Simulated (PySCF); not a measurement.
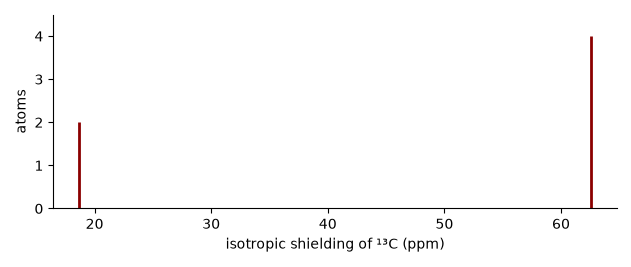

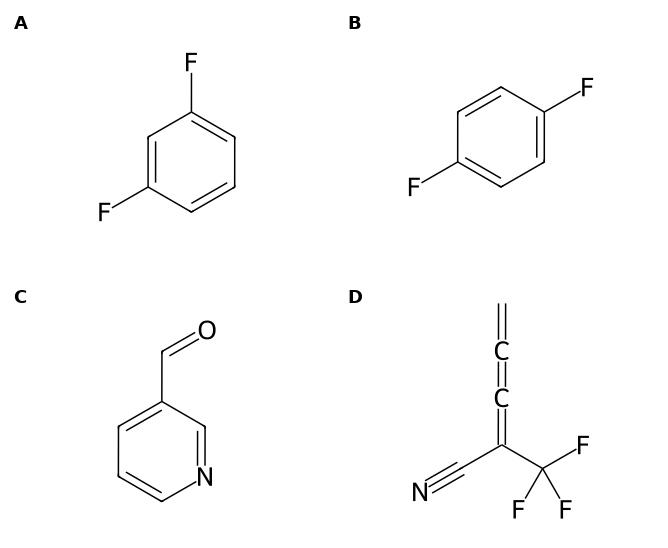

The sticks are computed shieldings of one of the molecules, for one fixed geometry (PBE0-D3(BJ)/def2-SVP) with near-equal lines merged to their mean. Low shielding means a high chemical shift. Method: GIAO PBE0/pcSseg-1 NMR shielding, non-relativistic, gas phase (PySCF 2.14.0).

### Match the spectrum to a structure.

B, `Fc1ccc(F)cc1`. Its 6 C atoms give lines at 18.6 (2 atoms), 62.6 (4 atoms) ppm.

Time and hardware: 4 timed runs behind this (PBE0/pcSseg-1 NMR shielding; inputs of 12 to 13 atoms) took 12 to 21 s of wall time each, on one thread (processor not recorded).
